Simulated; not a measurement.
# Glassy 67SiO₂-6Al₂O₃-28SrO (mol %): density of states

Glassy 67SiO₂-6Al₂O₃-28SrO (mol %). The cell has 102 atoms. It was melted and quenched with a classical force field, then relaxed with the functional used here. Calculated with the PBE functional (a plane-wave cutoff of 420 eV and the Γ point alone). The curves show what each element contributes.

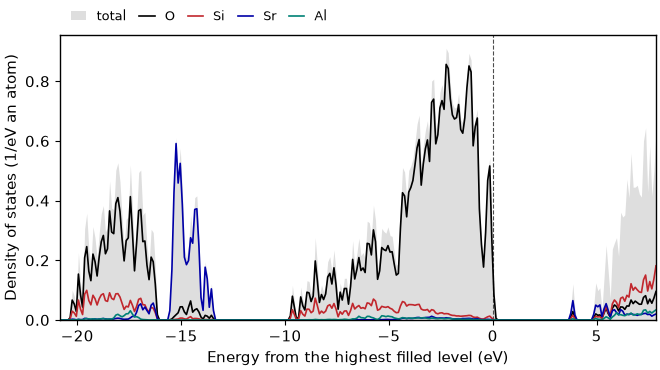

Filled and empty levels are 3.9 eV apart. Only the Γ point was run; other k-points may narrow this a little. The uppermost 1.5 eV of filled states are almost all O p. The coloured curves come from projections on atomic orbitals, which miss part of the empty states. The group between −15.5 and −13.4 eV holds 6 electrons a strontium atom: the Sr p shell. The lone peak at 3.9 eV is a single level: the Γ point catches only the bottom of that band, and more k-points would fill the empty stretch above it. PBE as a rule gives too small a gap. Another cell of the same composition would give somewhat different levels, above all at the edges of the gap, where single levels can stand apart from the rest.

Measured cost: 27 s on 4 threads of Arm Neoverse V1, shared host (SCF and DOS, PBE, Sr5Al2Si12O32, 102 atoms, k-mesh 1×1×1, cutoff 420 eV).
